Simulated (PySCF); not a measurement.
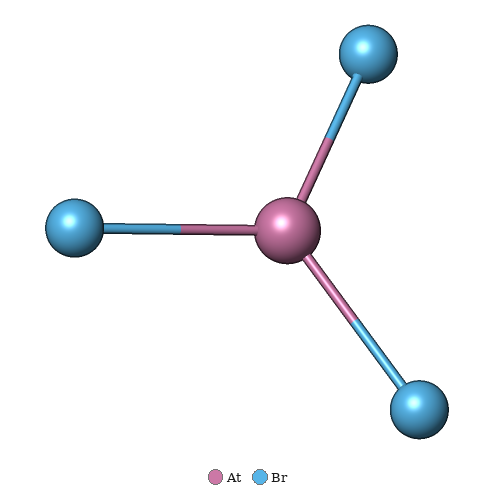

Sticks follow a distance rule. Harmonic vibrations computed with RKS-based PBE0, At def2-SVP with ECP60, Br def2-SVP; scalar-relativistic core potentials; density fitting (PySCF 2.14.0) at a stationary point of the same level.

> Minimum or transition state?

A minimum: no imaginary frequency, and the lowest mode lies at 31 cm⁻¹.

> List the wavenumbers.

6 modes: 31, 31, 82, 187, 205, 205 cm⁻¹.

The PySCF run behind this (4 atoms in its input) took 28 s of wall time on 4 threads (processor not recorded).
